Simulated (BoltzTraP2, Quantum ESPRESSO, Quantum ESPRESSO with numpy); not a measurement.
# Band extrema and thermoelectric coefficients of YSb (invented, zincblende type), part 5 of 6

How do electrons and holes move in YSb (invented, zincblende type)? Find the band edges, their curvature and the transport coefficients against doping.

Quantum ESPRESSO 7.5; DFT PBE, scalar-relativistic, plane waves, SSSP efficiency pseudopotentials.

So far, gap on the ground-state mesh (eV): step 2 (a first look on a coarse mesh) 1.60; step 3 (relaxation) 1.47. The relaxed cell has a = 6.950 Å (conventional setting).

### Step 7. Effective masses

Central differences along 13 directions give the curvature at each extremum. Two step lengths are used, which the caption names.

Contents of bands.in:

```
&CONTROL
  verbosity = 'high'
  calculation = 'bands'
  prefix      = 'x'
  outdir      = './tmp'
  pseudo_dir  = './pseudo'
/
&SYSTEM
  nbnd = 21
  ibrav       = 0
  nat         = 2
  ntyp        = 2
  ecutwfc     = 45.0
  ecutrho     = 360.0
  occupations = 'fixed'
/
&ELECTRONS
  diago_full_acc = .true.
  diago_thr_init = 1.0d-9
  conv_thr         = 1.0d-12
  mixing_beta      = 0.7
  electron_maxstep = 100
/
ATOMIC_SPECIES
 Y      88.9058  Y.upf
 Sb    121.7600  Sb.upf
CELL_PARAMETERS angstrom
     0.000000000    3.474765682    3.474765682
     3.474765682    0.000000000    3.474765682
     3.474765682    3.474765682    0.000000000
ATOMIC_POSITIONS crystal
 Y      0.000000000   0.000000000   0.000000000
 Sb     0.250000000   0.250000000   0.250000000
K_POINTS crystal
 106
   0.000000000 -0.500000000 -0.500000000 1
   0.000000000 -0.477878955 -0.477878955 1
   0.022121045 -0.500000000 -0.477878955 1
   0.022121045 -0.477878955 -0.500000000 1
   0.015641941 -0.484358059 -0.468716118 1
  -0.015641941 -0.484358059 -0.500000000 1
   0.015641941 -0.468716118 -0.484358059 1
  -0.015641941 -0.500000000 -0.484358059 1
      [... 98 more points cut here ...]
```

Run with:

```
OMP_NUM_THREADS=1 mpirun -n 4 pw.x -nk 4 -in bands.in > bands.out
```

Log:

```text
[banner, memory and clock lines left out]
Program PWSCF v.7.5

     Atomic positions and unit cell read from directory:
     ./tmp/x.save/

     Message from routine setup:
     using ibrav=0 with symmetry is DISCOURAGED, use correct ibrav instead

     G-vector sticks info

     bravais-lattice index     =            0
     lattice parameter (alat)  =       9.2862  a.u.
     unit-cell volume          =     566.2434 (a.u.)^3
     number of atoms/cell      =            2
     number of atomic types    =            2
     number of electrons       =        26.00
     number of Kohn-Sham states=           21
     kinetic-energy cutoff     =      45.0000  Ry
     charge density cutoff     =     360.0000  Ry
     Exchange-correlation=  SLA  PW   PBX  PBC
                           (   1   4   3   4   0   0   0)

     celldm(1)=   9.286229  celldm(2)=   0.000000  celldm(3)=   0.000000
     celldm(4)=   0.000000  celldm(5)=   0.000000  celldm(6)=   0.000000

     crystal axes: (cart. coord. in units of alat)
               a(1) = (   0.000000   0.707107   0.707107 )
               a(2) = (   0.707107   0.000000   0.707107 )
               a(3) = (   0.707107   0.707107   0.000000 )

     reciprocal axes: (cart. coord. in units 2 pi/alat)
               b(1) = ( -0.707107  0.707107  0.707107 )
               b(2) = (  0.707107 -0.707107  0.707107 )
               b(3) = (  0.707107  0.707107 -0.707107 )

     PseudoPot. # 1 for Y  read from file:
     ./pseudo/Y.upf
     Pseudo is Ultrasoft + core correction, Zval = 11.0
     Using radial grid of  885 points,  6 beta functions with:
                l(1) =   0
                l(2) =   0
                l(3) =   1
                l(4) =   1
                l(5) =   2
                l(6) =   2
     Q(r) pseudized with  6 coefficients,  rinner =    1.200   1.200   1.200
                                                       1.200   1.200

     PseudoPot. # 2 for Sb read from file:
     ./pseudo/Sb.upf
     Pseudo is Ultrasoft + core correction, Zval = 15.0
     Using radial grid of  891 points,  6 beta functions with:
                l(1) =   0
                l(2) =   0
                l(3) =   1
                l(4) =   1
                l(5) =   2
                l(6) =   2
     Q(r) pseudized with  8 coefficients,  rinner =    1.350   1.350   1.350
                                                       1.350   1.350

     atomic species   valence    mass     pseudopotential
     Y                11.00    88.90580     Y ( 1.00)
     Sb               15.00   121.76000     Sb( 1.00)

     24 Sym. Ops. (no inversion) found

   Cartesian axes

     site n.     atom                  positions (alat units)
         1        Y      tau(   1) = (   0.0000000   0.0000000   0.0000000  )
         2        Sb     tau(   2) = (   0.3535534   0.3535534   0.3535534  )

   Crystallographic axes

     site n.     atom                  positions (cryst. coord.)
         1        Y      tau(   1) = (  0.0000000  0.0000000  0.0000000  )
         2        Sb     tau(   2) = (  0.2500000  0.2500000  0.2500000  )

     number of k points=   106
                       cart. coord. in units 2pi/alat
        k(    1) = (  -0.7071068   0.0000000   0.0000000), wk =   0.0188679
        k(    2) = (  -0.6758229  -0.0000000   0.0000000), wk =   0.0188679
        k(    3) = (  -0.7071068   0.0312839   0.0000000), wk =   0.0188679
        k(    4) = (  -0.7071068   0.0000000   0.0312839), wk =   0.0188679
        k(    5) = (  -0.6849857   0.0221210   0.0000000), wk =   0.0188679
        k(    6) = (  -0.6849857  -0.0221210   0.0000000), wk =   0.0188679
        [...]

                       cryst. coord.
        k(    1) = (   0.0000000  -0.5000000  -0.5000000), wk =   0.0188679
        k(    2) = (   0.0000000  -0.4778790  -0.4778790), wk =   0.0188679
        k(    3) = (   0.0221210  -0.5000000  -0.4778790), wk =   0.0188679
        k(    4) = (   0.0221210  -0.4778790  -0.5000000), wk =   0.0188679
        k(    5) = (   0.0156419  -0.4843581  -0.4687161), wk =   0.0188679
        k(    6) = (  -0.0156419  -0.4843581  -0.5000000), wk =   0.0188679
        [...]

     Dense  grid:    65427 G-vectors     FFT dimensions: (  60,  60,  60)

     Smooth grid:    23049 G-vectors     FFT dimensions: (  40,  40,  40)

     Dynamical RAM for                 wfc:       0.92 MB

     Dynamical RAM for     wfc (w. buffer):       0.92 MB

     Dynamical RAM for           str. fact:       2.00 MB

     Dynamical RAM for           local pot:       0.00 MB

     Dynamical RAM for          nlocal pot:       1.59 MB

     Dynamical RAM for                qrad:       3.05 MB

     Dynamical RAM for          rho,v,vnew:       7.94 MB

     Dynamical RAM for           G-vectors:       3.92 MB

     Dynamical RAM for          h,s,v(r/c):       0.08 MB

     Dynamical RAM for          <psi|beta>:       0.01 MB

     Dynamical RAM for                 psi:       1.85 MB

     Dynamical RAM for                hpsi:       1.85 MB

     Dynamical RAM for                spsi:       1.85 MB

     Dynamical RAM for      wfcinit/wfcrot:       1.86 MB

     Dynamical RAM for           addusdens:      47.42 MB

     Check: negative core charge=   -0.000004

     The potential is recalculated from file :
     ./tmp/x.save/charge-density

     negative rho (up, down):  4.255E-02 0.000E+00
     Starting wfcs are   22 randomized atomic wfcs

     Band Structure Calculation
     Davidson diagonalization with overlap

     Computing kpt #:     1  of    27 on this pool

     Computing kpt #:     2  of    27 on this pool

     Computing kpt #:     3  of    27 on this pool

     Computing kpt #:     4  of    27 on this pool

     Computing kpt #:     5  of    27 on this pool

     Computing kpt #:     6  of    27 on this pool

     Computing kpt #:     7  of    27 on this pool

     Computing kpt #:     8  of    27 on this pool

     Computing kpt #:     9  of    27 on this pool

     Computing kpt #:    10  of    27 on this pool

     Computing kpt #:    11  of    27 on this pool

     Computing kpt #:    12  of    27 on this pool

     Computing kpt #:    13  of    27 on this pool

     Computing kpt #:    14  of    27 on this pool

     Computing kpt #:    15  of    27 on this pool

     Computing kpt #:    16  of    27 on this pool

[...]
Computing kpt #:    20  of    27 on this pool

     Computing kpt #:    21  of    27 on this pool

     Computing kpt #:    22  of    27 on this pool

     Computing kpt #:    23  of    27 on this pool

     Computing kpt #:    24  of    27 on this pool

     Computing kpt #:    25  of    27 on this pool

     Computing kpt #:    26  of    27 on this pool

     Computing kpt #:    27  of    27 on this pool

     ethr =  1.00E-09,  avg # of iterations = 33.3

     End of band structure calculation

          k =-0.7071 0.0000 0.0000 (  2874 PWs)   bands (ev):

   -37.1494 -21.4821 -21.4821 -21.4773 -21.4632 -21.4616 -17.1440 -17.1184
   -17.1184  -1.9389   3.4276   5.2493   5.2493   6.7178   7.8995   8.6000
     8.7622   8.7622  12.1082  12.7948  14.8462

          k =-0.6758-0.0000 0.0000 (  2890 PWs)   bands (ev):

   -37.1494 -21.4821 -21.4821 -21.4773 -21.4632 -21.4616 -17.1438 -17.1183
   -17.1183  -1.9427   3.4307   5.2455   5.2455   6.7205   7.9179   8.5966
     8.7732   8.7732  12.0825  12.7923  14.8346

          k =-0.7071 0.0313 0.0000 (  2884 PWs)   bands (ev):

   -37.1494 -21.4821 -21.4821 -21.4773 -21.4632 -21.4616 -17.1439 -17.1184
   -17.1184  -1.9389   3.4336   5.2347   5.2477   6.7194   7.9001   8.5794
     8.7659   8.7983  12.1119  12.7956  14.8225

          k =-0.7071 0.0000 0.0313 (  2884 PWs)   bands (ev):

   -37.1494 -21.4821 -21.4821 -21.4773 -21.4632 -21.4616 -17.1439 -17.1184
   -17.1184  -1.9389   3.4336   5.2347   5.2477   6.7194   7.9001   8.5794
     8.7659   8.7983  12.1119  12.7956  14.8225

     [... levels at further points cut ...]
          k =-0.6710-0.0361-0.0361 (  2899 PWs)   bands (ev):

   -37.1494 -21.4822 -21.4821 -21.4773 -21.4632 -21.4617 -17.1436 -17.1186
   -17.1181  -1.9439   3.4478   5.2056   5.2408   6.7275   7.9234   8.5494
     8.8217   8.8290  12.0841  12.7929  14.7630

     XML data file, pseudopotentials, collected wavefunctions
```

Run time: 16 s. Hardware: 4 MPI ranks of Arm Neoverse V1, shared host; peak memory 0.11 GiB; 63 s of CPU time.

Numbers from this step:

* gap: 1.468 eV
* least direct gap at the extrema: 1.468 eV

Principal masses from central differences at 0.008 and 0.03 1/Å; none where several bands meet, where no mass tensor could be fitted or where the gap at the point is too small for a parabola; 0.04 and 0.08 1/Å away from Γ, where the plane-wave count jumps with k. Band extrema:

| band | point | k1 | k2 | k3 | valleys in the zone | degeneracy | E - E_VBM (eV) | direct gap there (eV) | m1 (m_e) | m2 (m_e) | m3 (m_e) | DOS mass of one valley (m_e) | conductivity mass (m_e) | non-parabolicity (1/eV) |
| --- | --- | --- | --- | --- | --- | --- | --- | --- | --- | --- | --- | --- | --- | --- |
| conduction | X | 0 | -0.5 | -0.5 | 3 | 1 | 1.468 | 1.468 | 2.14 | 3.59 | 3.59 | 3.02 | 2.93 | - |
| valence | X | 0 | -0.5 | -0.5 | 3 | 2 | 0 | 1.468 | - | - | - | - | - | - |

Cartesian directions of the cell. Directional masses, by row:

| band | point | branch from the edge | offset from the edge (eV) | m along 100 (m_e) | m along 010 (m_e) | m along 001 (m_e) | m along 110 (m_e) | m along 101 (m_e) | m along 011 (m_e) | m along 111 (m_e) |
| --- | --- | --- | --- | --- | --- | --- | --- | --- | --- | --- |
| conduction | X | 1 | 0 | 2.23 | 3.71 | 3.71 | 2.65 | 2.65 | 3.63 | 2.88 |
| valence | X | 1 | 0 | 1.62 | 3.87 | 3.87 | 2.29 | 2.29 | 4.56 | 2.84 |
| valence | X | 2 | 0 | 1.62 | 0.419 | 0.419 | 0.665 | 0.665 | 0.412 | 0.548 |

Band alignment, in eV, zero at the valence-band maximum:

|  | energy (eV) |
| --- | --- |
| conduction X | 1.47 |
| valence X | 0.00 |
| valence X | 0.00 |

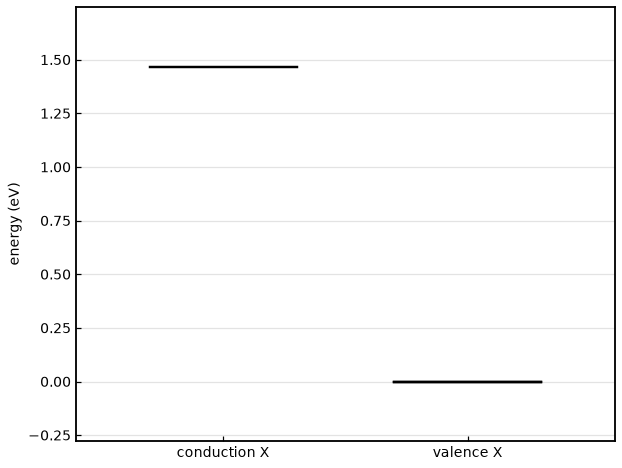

Band alignment.

The refined gap is 1.468 eV, within a few meV of the value on the ground-state mesh. Spin–orbit coupling is left out, and with these heavy atoms it can move the edges and change the masses.

### Step 8. Transport from the interpolated bands

The bands are interpolated by star functions and summed on a fine mesh. With rigid bands and one relaxation time τ, the Seebeck coefficient is free of τ and the conductivities scale with it.

This step: DFT PBE, scalar-relativistic, plane waves, SSSP efficiency pseudopotentials (Quantum ESPRESSO with numpy post-processing).

Numbers from this step:

| Quantity | Value |
| --- | --- |
| hole density-of-states mass at 300 K | 8.49 m_e, all valleys |
| electron density-of-states mass at 300 K | 5.04 m_e, all valleys; rough where light |
| gap used | 1.468 eV |

Rigid bands, constant relaxation time; rows that the mesh does not resolve are left out; x, y and z agree. Transport, by row, the first 40 of 48 rows:

| T (K) | doping (cm^-3, + holes) | mu - E_VBM (eV) | S x (uV/K) | sigma/tau x (1/(Ω m s)) | kappa_e/tau x (W/(m K s)) | S² sigma/tau x (W/(m K² s)) | R_H, B along z (cm³/C) | Lorenz number (1e-8 V²/K²) | conductivity mass (m_e) | minority/majority carriers | mean S with tau ~ 1/DOS (uV/K) |
| --- | --- | --- | --- | --- | --- | --- | --- | --- | --- | --- | --- |
| 300 | -1.00e21 | 1.536 | -128.7 | 1.95e19 | 1.11e14 | 3.22e11 | -0.00416 | 1.91 | 1.45 | 9.90e-27 | -118.7 |
| 300 | -3.00e20 | 1.48 | -224.1 | 5.35e18 | 3.02e13 | 2.69e11 | -0.0148 | 1.88 | 1.58 | 2.80e-25 | -198.4 |
| 300 | -1.00e20 | 1.445 | -315.9 | 1.72e18 | 9.66e12 | 1.72e11 | -0.0455 | 1.87 | 1.64 | 3.30e-24 | -285.6 |
| 300 | -3.00e19 | 1.411 | -418.7 | 5.10e17 | 2.85e12 | 8.94e10 | -0.153 | 1.86 | 1.66 | 4.00e-23 | -386.7 |
| 300 | -1.00e19 | 1.382 | -513 | 1.69e17 | 9.45e11 | 4.46e10 | -0.461 | 1.86 | 1.66 | 3.70e-22 | -480.6 |
| 300 | -3.00e18 | 1.351 | -616.7 | 5.07e16 | 2.83e11 | 1.93e10 | -1.54 | 1.86 | 1.67 | 4.20e-21 | -584.1 |
| 300 | -1.00e18 | 1.323 | -711.3 | 1.69e16 | 9.43e10 | 8.55e9 | -4.61 | 1.86 | 1.67 | 3.80e-20 | -678.7 |
| 300 | -1.00e17 | 1.263 | -909.7 | 1.69e15 | 9.43e9 | 1.40e9 | -46.1 | 1.86 | 1.67 | 3.80e-18 | -877.1 |
| 300 | 1.00e17 | 0.2258 | 961.6 | 9.60e14 | 4.77e9 | 8.88e8 | 117 | 1.66 | 2.93 | 3.80e-18 | 895.7 |
| 300 | 1.00e18 | 0.1662 | 763.2 | 9.60e15 | 4.77e10 | 5.59e9 | 11.7 | 1.66 | 2.94 | 3.80e-20 | 697.3 |
| 300 | 3.00e18 | 0.1378 | 668.5 | 2.88e16 | 1.43e11 | 1.29e10 | 3.9 | 1.66 | 2.94 | 4.20e-21 | 602.7 |
| 300 | 1.00e19 | 0.1066 | 564.9 | 9.59e16 | 4.77e11 | 3.06e10 | 1.17 | 1.66 | 2.94 | 3.80e-22 | 499.1 |
| 300 | 3.00e19 | 0.0779 | 470.6 | 2.87e17 | 1.43e12 | 6.36e10 | 0.39 | 1.66 | 2.94 | 4.10e-23 | 405 |
| 300 | 1.00e20 | 0.046 | 368.2 | 9.50e17 | 4.75e12 | 1.29e11 | 0.118 | 1.67 | 2.97 | 3.60e-24 | 303.1 |
| 300 | 3.00e20 | 0.0152 | 277 | 2.79e18 | 1.41e13 | 2.14e11 | 0.0395 | 1.68 | 3.03 | 3.70e-25 | 213.6 |
| 300 | 1.00e21 | -0.0235 | 183.9 | 8.71e18 | 4.50e13 | 2.95e11 | 0.0122 | 1.72 | 3.24 | 2.50e-26 | 127.5 |
| 600 | -1.00e21 | 1.514 | -180.7 | 2.01e19 | 1.92e14 | 6.56e11 | -0.00385 | 1.59 | 1.4 | 3.90e-13 | -179.7 |
| 600 | -3.00e20 | 1.431 | -284.8 | 5.84e18 | 5.38e13 | 4.74e11 | -0.0133 | 1.54 | 1.45 | 6.50e-12 | -277.5 |
| 600 | -1.00e20 | 1.369 | -379.5 | 1.93e18 | 1.76e13 | 2.77e11 | -0.0405 | 1.52 | 1.46 | 6.50e-11 | -370 |
| 600 | -3.00e19 | 1.305 | -483.3 | 5.76e17 | 5.24e12 | 1.34e11 | -0.136 | 1.52 | 1.47 | 7.50e-10 | -473 |
| 600 | -1.00e19 | 1.247 | -578 | 1.92e17 | 1.74e12 | 6.40e10 | -0.407 | 1.52 | 1.47 | 6.80e-9 | -567.4 |
| 600 | -3.00e18 | 1.185 | -681.7 | 5.74e16 | 5.23e11 | 2.67e10 | -1.36 | 1.52 | 1.47 | 7.60e-8 | -671.1 |
| 600 | -1.00e18 | 1.128 | -776.4 | 1.92e16 | 1.74e11 | 1.15e10 | -4.08 | 1.52 | 1.47 | 6.80e-7 | -765.7 |
| 600 | -1.00e17 | 1.009 | -974.8 | 1.92e15 | 1.77e10 | 1.82e9 | -40.7 | 1.54 | 1.47 | 6.80e-5 | -964.1 |
| 600 | 1.00e17 | 0.5131 | 1045 | 7.33e14 | 6.60e9 | 8.00e8 | 140 | 1.5 | 3.85 | 6.80e-5 | 1003 |
| 600 | 1.00e18 | 0.394 | 846.7 | 7.32e15 | 5.97e10 | 5.25e9 | 14.1 | 1.36 | 3.85 | 6.80e-7 | 806.1 |
| 600 | 3.00e18 | 0.3372 | 752 | 2.20e16 | 1.79e11 | 1.24e10 | 4.69 | 1.36 | 3.85 | 7.60e-8 | 711.5 |
| 600 | 1.00e19 | 0.2749 | 648.3 | 7.32e16 | 5.96e11 | 3.08e10 | 1.41 | 1.36 | 3.85 | 6.80e-9 | 607.8 |
| 600 | 3.00e19 | 0.2179 | 553.7 | 2.20e17 | 1.79e12 | 6.73e10 | 0.469 | 1.36 | 3.85 | 7.60e-10 | 513.4 |
| 600 | 1.00e20 | 0.1551 | 450.2 | 7.29e17 | 5.95e12 | 1.48e11 | 0.141 | 1.36 | 3.86 | 6.70e-11 | 410.4 |
| 600 | 3.00e20 | 0.0968 | 356.3 | 2.17e18 | 1.78e13 | 2.75e11 | 0.0473 | 1.37 | 3.9 | 7.30e-12 | 317.8 |
| 600 | 1.00e21 | 0.0292 | 254.9 | 7.01e18 | 5.88e13 | 4.56e11 | 0.0145 | 1.4 | 4.02 | 5.90e-13 | 221.2 |
| 900 | -1.00e21 | 1.481 | -208.8 | 2.02e19 | 2.59e14 | 8.79e11 | -0.00357 | 1.43 | 1.4 | 1.90e-8 | -211.3 |
| 900 | -3.00e20 | 1.368 | -313.9 | 5.98e18 | 7.40e13 | 5.89e11 | -0.0123 | 1.38 | 1.41 | 2.70e-7 | -313.9 |
| 900 | -1.00e20 | 1.278 | -409 | 1.98e18 | 2.43e13 | 3.32e11 | -0.0372 | 1.36 | 1.42 | 2.60e-6 | -408.1 |
| 900 | -3.00e19 | 1.183 | -512.9 | 5.94e17 | 7.28e12 | 1.56e11 | -0.124 | 1.36 | 1.42 | 3.00e-5 | -511.7 |
| 900 | -1.00e19 | 1.097 | -607.5 | 1.98e17 | 2.48e12 | 7.31e10 | -0.373 | 1.39 | 1.42 | 2.70e-4 | -606.2 |
| 900 | -3.00e18 | 1.004 | -709.2 | 5.96e16 | 9.32e11 | 3.00e10 | -1.24 | 1.74 | 1.42 | 0.003 | -709.2 |
| 900 | -1.00e18 | 0.9202 | -787.6 | 2.05e16 | 8.46e11 | 1.27e10 | -3.54 | 4.59 | 1.41 | 0.026 | -797.6 |
| 900 | -1.00e17 | 0.8016 | -638.4 | 5.17e15 | 2.42e12 | 2.11e9 | -9.31 | 52.1 | - | 0.55 | -836.7 |

Mean of the diagonal. Table of Seebeck coefficient by p-type doping:

| p-type doping (cm^-3) | 300 K (μV/K) | 600 K (μV/K) | 900 K (μV/K) |
| --- | --- | --- | --- |
| 1.0e17 | 962 | 1045 | -256 |
| 1.0e18 | 763 | 847 | 734 |
| 3.0e18 | 668 | 752 | 774 |
| 1.0e19 | 565 | 648 | 688 |
| 3.0e19 | 471 | 554 | 594 |
| 1.0e20 | 368 | 450 | 491 |
| 3.0e20 | 277 | 356 | 397 |
| 1.0e21 | 184 | 255 | 294 |

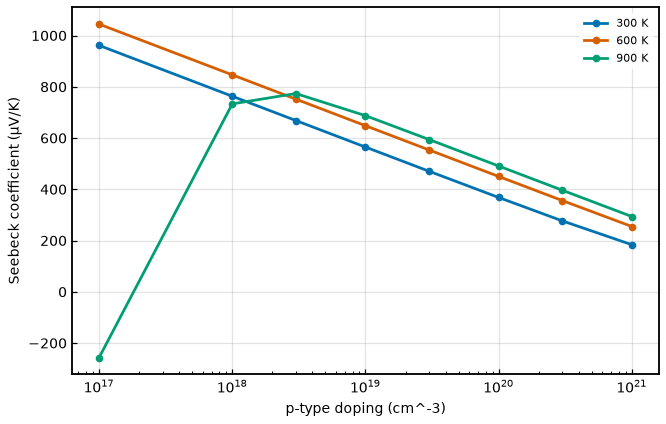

Seebeck coefficient against p-type doping.

The density of states has structure finer than the step of the table below, so its rows give means over 0.25 eV, whole bins alone (the curve runs from -1.5 to 2.96 eV). Peaks (eV: height): -0.420: 7.80, -0.280: 7.17, 2.680: 8.36.

Table of density of states by energy, zero at the valence-band maximum; means over each step:

| energy (eV) | density of states (states/eV/cell) |
| --- | --- |
| -1.25 | 2.23 |
| -1.00 | 1.00 |
| -0.75 | 1.98 |
| -0.50 | 4.79 |
| -0.25 | 6.48 |
| 0.00 | 2.24 |
| 0.25 | 0 |
| 0.50 | 0 |
| 0.75 | 0 |
| 1.00 | 0 |
| 1.25 | 0 |
| 1.50 | 0.928 |
| 1.75 | 1.58 |
| 2.00 | 1.49 |
| 2.25 | 1.65 |
| 2.50 | 2.05 |
| 2.75 | 5.68 |

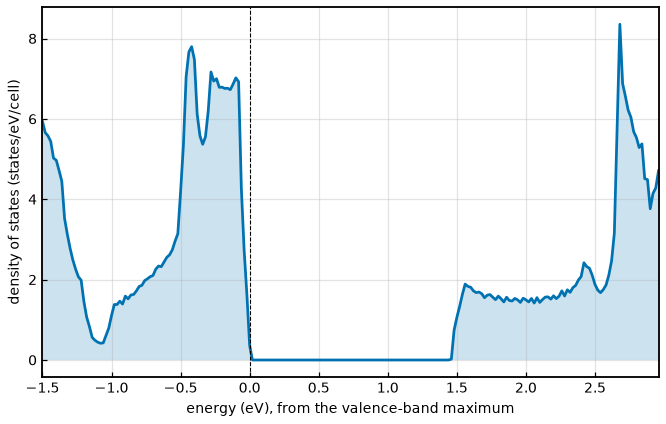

Density of states against energy.

Settings: bands on 16×16×16 points, 940 star functions (5 a point), sums on 99×99×99; no shift of the gap.

The thermal density-of-states mass of electrons, 5.0 mₑ, differs from 6.3 mₑ from the curvature and the valley count: the parabola holds only over less than kT, as along a flat, narrow band, or the sum near the edge is coarse.

(Part 5 of 6 ends here.)

[Launcher and loader lines and one remark on files are left out of these logs.]

[Logs are printed without paths, hosts, clocks, repeated set-up lines and the standing remarks that a program may print on its own settings, such as how far it seeks lower states.]

[Hosts, paths, dates, database ids (printed as entryN), source tags and the programs' standing remarks are cut or masked in the printed files.]
